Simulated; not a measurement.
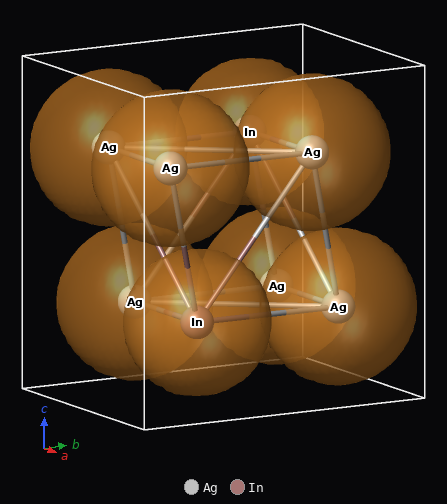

InAg₃. Isosurface of the valence charge density (pseudo) at 0.4 e/Å³ (orange), seen slightly off an axis. Sticks mark near contacts.

Space group P6₃/mmc; a generated structure, not necessarily the stable one; PAW files of the earlier set (soft_1).

The calculation used an electronic-structure code, DFT PBEsol, scalar-relativistic, plane waves, PAW.

In a PAW calculation such maps are meaningful between the atoms, not at the nuclei.

Input file:

```
crystal:
  lattice:
    - [5.94, 0.0, 0.0]
    - [-2.97, 5.1441909, 0.0]
    - [0.0, 0.0, 4.79]
  atoms:
    - { symbol: Ag, position: [0.1666666667, 0.3333333333, 0.25] }
    - { symbol: Ag, position: [0.6666666667, 0.8333333333, 0.25] }
    - { symbol: Ag, position: [0.1666666667, 0.8333333333, 0.25] }
    - { symbol: Ag, position: [0.8333333333, 0.6666666667, 0.75] }
    - { symbol: Ag, position: [0.3333333333, 0.1666666667, 0.75] }
    - { symbol: Ag, position: [0.8333333333, 0.1666666667, 0.75] }
    - { symbol: In, position: [0.6666666667, 0.3333333333, 0.25] }
    - { symbol: In, position: [0.3333333333, 0.6666666667, 0.75] }
scf:
  occupations: { method: gaussian, width: 0.1 }
output:
  forces: true
  stress: true
  eigenvalues: true
  write_density: true
  write_potential: true
  elf: true
  volumetric_format: npy
kpoints:
  mp_grid: { grid: [9, 9, 10] }
hamiltonian:
  xc: pbesol
  pseudopotentials: { kind: paw, paw: { folder: soft_1 } }
relax:
  f_tol: 0.003
  max_steps: 60
  cell: { stress_tol: 0.02 }
```

Launched as:

```sh
dft run input.yaml --threads 8 --pin off --max-ram 16384MiB --backend cpu --events-out ev --progress --plain --runs-dir out
```

Below, planes, directions and counts refer to the conventional cell (a = 5.87 Å, b = 5.87 Å, c = 4.76 Å, α = 90.00°, β = 90.00°, γ = 120.00°).

The fields are those of the relaxed geometry.

Q: How is the density connected at this value?

A: At this value the density breaks into separate islands; it holds about 85 % of the electrons treated as valence (semicore included). It bridges none of the near contacts. It is pinched off along the shortest Ag–Ag (2.90 Å), In–Ag (2.93 Å) and Ag–Ag (2.97 Å) contacts. On the grid the lowest density along these lines, outside the cores, is 0.22 e/Å³ (Ag–Ag, 2.90 Å), 0.22 e/Å³ (In–Ag, 2.93 Å) and 0.2 e/Å³ (Ag–Ag, 2.97 Å).

Q: Does the calculation give a band gap?

A: It is gapless in this calculation (a metal or semimetal).

Run time: the PBEsol cell relaxation behind this (8 atoms in its input) took 32 s on 8 threads of Intel Xeon 6975P-C (Granite Rapids), with a peak memory of 1.2 GiB. The host was shared with other jobs. The program was a development build.
